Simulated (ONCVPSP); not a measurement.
**Pseudopotential generation, with input and output: C**

- system: carbon (C, Z = 6), core [He], reference valence 2s2 2p1 (an ion of charge +1), valence charge 4.
- method: ONCV potential, PBE, scalar-relativistic, made with ONCVPSP 4.0.1

Input file:
```
# ATOM AND REFERENCE CONFIGURATION
# atsym  z   nc   nv     iexc    psfile
  C 6.00    1    2        4      upf
#
#   n    l    f
    1    0    2.00
    2    0    2.00
    2    1    1.00
#
# PSEUDOPOTENTIAL AND OPTIMIZATION
# lmax
    2
#
#   l,   rc,      ep,       ncon, nbas, qcut
    0    1.30    0.00    4    7    4.70
    1    2.85    0.00    5    9    4.20
    2    2.90    0.20    4    6    3.70
#
# LOCAL POTENTIAL
# lloc, lpopt,  rc(5),   dvloc0
    4    5    1.25    1.00
#
# VANDERBILT-KLEINMAN-BYLANDER PROJECTORs
# l, nproj, debl
    0    2    3.00
    1    3    1.20
    2    2    2.50
#
# MODEL CORE CHARGE
# icmod, fcfact, rcfact
    3    5.50    1.60
#
# LOG DERIVATIVE ANALYSIS
# epsh1, epsh2, depsh
   -2.00    5.00    0.02
#
# OUTPUT GRID
# rlmax, drl
    6.00    0.01
#
# TEST CONFIGURATIONS
# ncnf
    4
# nvcnf
#   n    l    f
    2
    2    0    2.00
    2    1    2.00
#
    2
    2    0    2.00
    2    1    0.00
#
    2
    2    0    1.00
    2    1    0.00
#
    2
    2    0    0.00
    2    1    4.00
#
```

Run as:
```bash
oncvpsp.x < C.dat > C.out
```

Output (extracts):
```
ONCVPSP  (Optimized Norm-Conservinng Vanderbilt PSeudopotential)
scalar-relativistic version 4.0.1

ONCVPSP  (Optimized Norm-Conservinng Vanderbilt PSeudopotential)
scalar-relativistic version 4.0.1 03/01/2019

While it is not required under the terms of the GNU GPL, it is
suggested that you cite D. R. Hamann, Phys. Rev. B 88, 085117 (2013)
in any publication utilizing these pseudopotentials.

test_data: must have ncon+3 <= nbas <= ncon+5, l=   2
 for nproj=2
ERROR: test_data found   1 ERROR; stopping
```

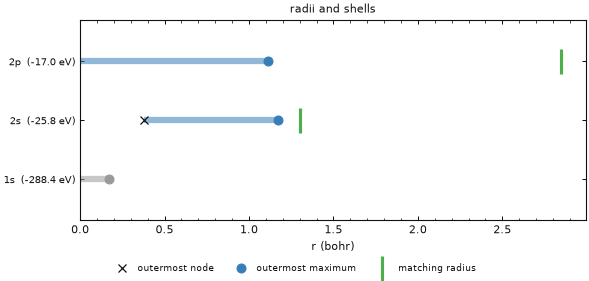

*Outer shells of the all-electron reference atom: each bar runs from the outermost node (or the nucleus) to the outermost maximum of u(r); the tick is the radius chosen for the pseudo-wave. Shells without a tick have no pseudo-wave of their own. Levels, nodes and maxima are from ld1.x, scalar-relativistic.*

- Radii against the shells: 2s: 1.30 bohr, outside the maximum; 2p: 2.85 bohr, outside the maximum.

What the run reported:

- outcome: refused by the program
- hardware: 1 CPU thread, shared host

Diagnosis:

The generator stopped with the message “test_data: must have ncon+3 <= nbas <= ncon+5, l= 2”. In words: the input breaks a rule of the program on the basis size: nbas must lie between ncon + 3 and ncon + 5.

Timing: the ONCVPSP run behind this lasted 0.01 s of wall time on one thread (processor not recorded).
